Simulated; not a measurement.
# Diamond: Seebeck coefficient of electrons by r²SCAN and PBEsol

C, cubic, space group Fd3̄m (No. 227); a = 3.560 Å. The same cell, computed in the unnamed code with r²SCAN and PBEsol; rigid bands, constant relaxation time.

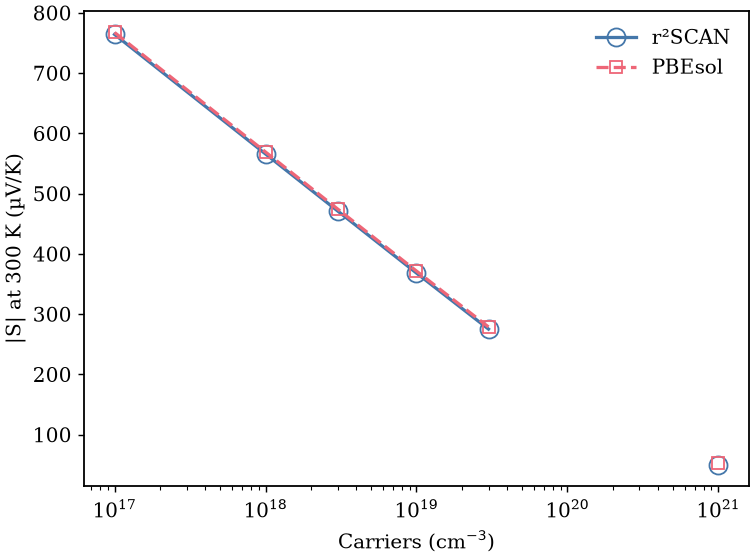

| functional | gap (eV) | |S| at 3 × 10¹⁹ cm⁻³ (µV/K) |
| --- | --- | --- |
| r²SCAN | 4.36 | 275 |
| PBEsol | 4.02 | 279 |

The gap ranges from 4.02 to 4.36 eV, but |S| of electrons at 3 × 10¹⁹ cm⁻³ differs by only 4 µV/K: with one kind of carrier S depends on the shape of its own band edge, not on the gap. Points that the mesh of k-points doesn't resolve are missing.

Measured cost of this study's runs, whether or not they are used above (unnamed code, C, 2 atoms), all on 4 threads of Intel Xeon at 2.50GHz (Skylake/Cascade Lake), shared host:

| run | level | k-mesh | cutoff | dense mesh | runs | wall time |
| --- | --- | --- | --- | --- | --- | --- |
| SCF | r2SCAN | 8×8×8 | 500 eV | – | 1 | 0.96 s |
| cell relaxation | r2SCAN | 10×10×10 | 500 eV | – | 2 | 2.2 to 3.6 s each |
| SCF, dense-mesh levels and bands, from a saved state | r2SCAN | 10×10×10 | 500 eV | 18×18×18 | 1 | 2.3 s |
| SCF and states at listed k-points, from a saved state | r2SCAN | 10×10×10 | 500 eV | – | 3 | 1.3 to 1.7 s each |
| SCF | PBEsol | 10×10×10 | 420 eV | – | 1 | 0.81 s |
| SCF, dense-mesh levels and bands, from a saved state | PBEsol | 10×10×10 | 420 eV | 18×18×18 | 1 | 1.6 s |
| SCF and states at listed k-points, from a saved state | PBEsol | 10×10×10 | 420 eV | – | 3 | 1 to 1.2 s each |

Each time is that of one step. Some steps read the files of earlier runs, which need not all be listed here.
